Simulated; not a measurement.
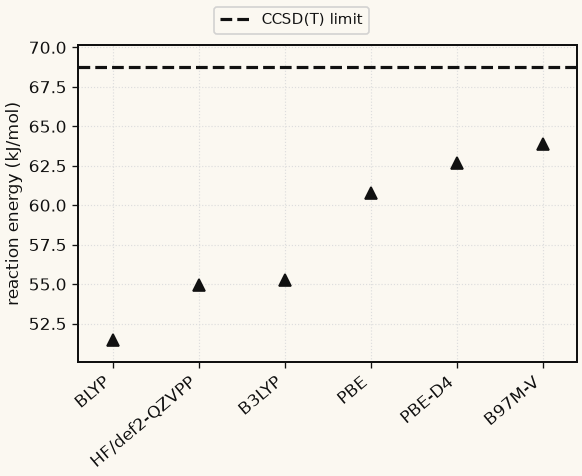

Electronic reaction energy of C₂H₇BrSi ([SiH3]CCBr) + BH₃O (BO) → CH₇BOSi (BOC[SiH3]) + CH₃Br (CBr) (SMILES in brackets) at several levels (functionals in def2-TZVPP unless a basis is named), isolated molecules at PBE0-D4 triple-zeta geometries, minima by their frequencies, no zero-point or thermal terms. The line is frozen-core CCSD(T) at the basis limit (MP2 extrapolated from triple and quadruple zeta, plus CCSD(T) less MP2 in a smaller set). No dispersion term is added to BLYP, B3LYP and PBE.

Q: What do zero-point energy and temperature add?

A: Zero-point change −1.8 kJ/mol; at 298.15 K and 1 bar the CCSD(T) limit plus thermal terms gives an enthalpy of reaction of 66.7 and a free energy of 67.8 kJ/mol (harmonic PBE0-D4 modes, ideal gas).

Q: Give the values.

A:
| level | kJ/mol | less CCSD(T) limit |
| --- | --- | --- |
| BLYP | 51.4 | −17.3 |
| HF/def2-QZVPP | 55.0 | −13.8 |
| B3LYP | 55.2 | −13.5 |
| PBE | 60.8 | −8.0 |
| PBE-D4 | 62.7 | −6.1 |
| B97M-V | 63.9 | −4.9 |
| CCSD(T) limit | 68.8 | 0.0 |

Caveats: no scalar relativity up to krypton; outer-core shells are correlated without core-valence functions, which makes the correlated values less sure; one conformer of each flexible molecule.
